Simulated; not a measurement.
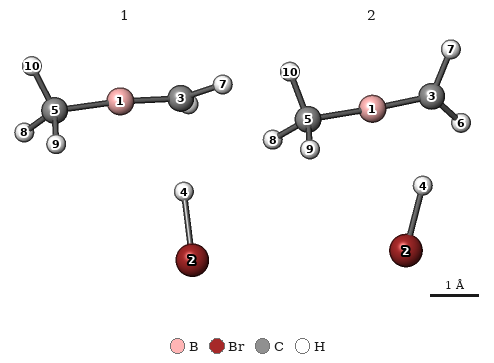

Two geometries of C2H6BBr (started from a transition state, displaced along its imaginary mode), drawn at one scale. One is the start of a relaxation, the other its converged end. The picture is a ball-and-stick view, seen at a tilt.

Computed with RKS PBE0-D4/def2-TZVP. (force threshold 0.005 eV/Å; at most 200 steps)

> Which one is relaxed?

Structure 1 is the relaxed one. The largest move after the best rigid fit is that of H7, 0.89 Å. By element the largest moves are H 0.89 Å, Br 0.79 Å, C 0.23 Å, B 0.20 Å. Near-neighbour distances that change, for instance: B1–Br2 3.047 → 3.653 Å, Br2–H4 1.426 → 1.478 Å, B1–C5 1.534 → 1.516 Å, B1–C3 1.369 → 1.386 Å. Among the angles between lasting bonds that change: B1–C3–H7 113.3° → 122.3°, B1–C3–H6 131.2° → 122.2°, B1–C5–H10 106.6° → 113.9°. Over 21 accepted moves (26 points after the start) the energy falls by 0.243 eV. The largest force component goes from 1.3 to 0.0049 eV/Å. The line search rejected the trial steps at points 2, 8, 10, 15, 25 of the run, counted from 0. The forces were under the threshold at step 16 (counted from 0), but the run went on from there.

Timing: a run of the PBE0-D4/def2-TZVP calculation behind this (10 atoms in its input) took 65 s of wall time on 4 threads of Arm Neoverse V2. Launch command: `dft run in.yaml --threads 4 --pin off --events-out ev --progress --plain --max-ram 9574MiB`. The host was shared with other jobs. The program was a development build.
